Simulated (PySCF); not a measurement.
## Electronic structure of C4H6F2NO (SMILES [H]/N=C(/C)CO[C](F)F) (doublet) in real space

Input file:

```
{"job": {"kind": "epr", "basis": "pcH-1"}, "charge": 0, "multiplicity": 2}
C     -1.048707    -1.173718     0.030511
C     -1.062399     0.310774    -0.069998
N     -2.142813     0.918084    -0.256329
C      0.279801     1.025835     0.020819
O      1.217161     0.352140     0.901329
C      2.226453    -0.327790     0.432066
F      2.066913    -1.668432     0.303387
F      2.823041     0.119126    -0.693746
H     -2.060446    -1.553343    -0.065874
H     -0.632794    -1.474368     0.990703
H     -0.422466    -1.600118    -0.751583
H     -2.099685     1.932095    -0.310067
H      0.706711     1.108575    -0.985352
H      0.148551     2.030667     0.431967
```

Run with:

```sh
OMP_NUM_THREADS=1 python probes_run.py task.json out
```

Geometry: GFN2-xTB.

These are results of UKS B3LYP, pcH-1 on C F H N O, non-relativistic, mean-field spin-orbit, GIAO (PySCF 2.14.0, density-fitted response routines), not measurements.

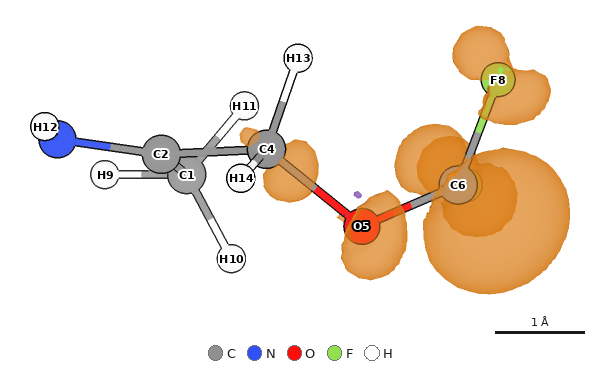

Figure 1. Isosurfaces of the spin density (α minus β) at +0.05 (orange) and −0.05 e/Å³ (purple), seen from one side.

Describe the spin distribution.

The unpaired spin (1 electron) lies mostly on C6 (about 0.6), F7 (about 0.1), F8 (about 0.1) and O5 (about 0.1), in electrons by Hirshfeld's partition.

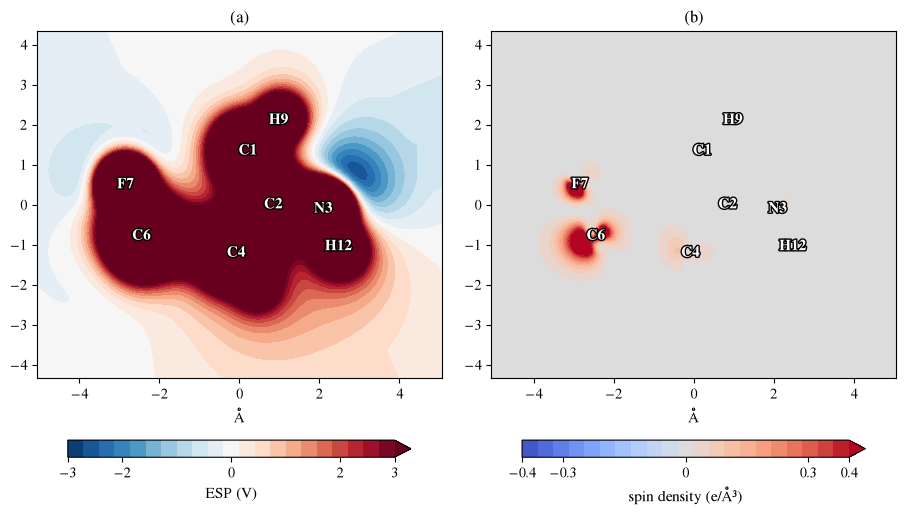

Figure 2. (a) electrostatic potential; (b) spin density (α minus β) on the plane of atoms C2, C1 and H9.

Describe what can be read from this map.

The section cuts through C, N, F and H sites.

Outside the dense part of the molecule the potential is most negative (−2.6 V) near N3.

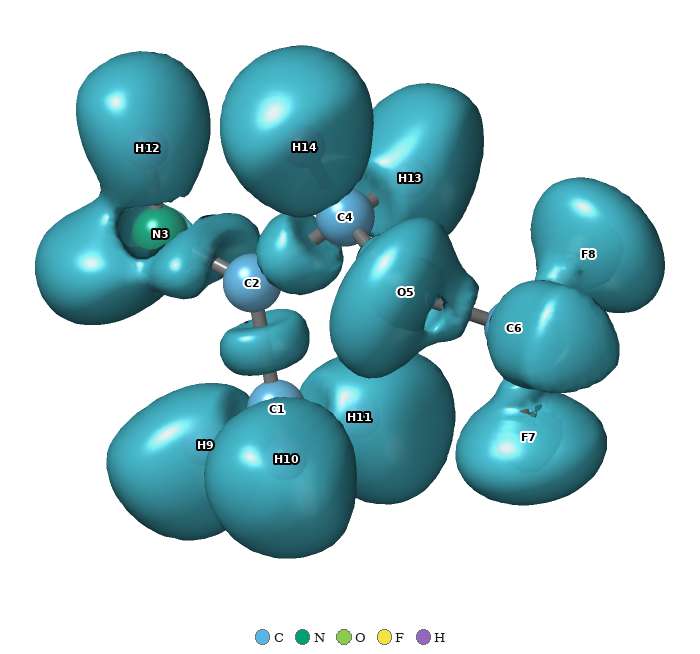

Figure 3. Isosurface of the ELF at 0.75 (cyan), seen at a tilt. Core shells and regions of very low density are left out.

Where are the electrons localised?

The ELF exceeds this value in two regions between bonded C–C atoms (shared pairs), five regions around hydrogen nuclei, two regions on F in which the atom's valence shell and bonds are merged, one region on O in which the atom's valence shell and bonds are merged, one lobe on C, pointing away from the bonds (non-bonding electrons) and one joined region spread over several atoms (H, N), in which their bonds and any lone pairs are merged.


C–N (1.25 Å): the ELF peaks at about 0.90 between the atoms: a short, multiple covalent bond. C–O (1.30 Å): the ELF peaks at about 0.90 between the atoms; a polar covalent bond.

Timing: the PySCF run behind this (14 atoms in its input) took 44 s of wall time on one thread of Arm Neoverse V2, with a peak memory of 0.96 GiB. The host was shared with other jobs, which can slow a run.
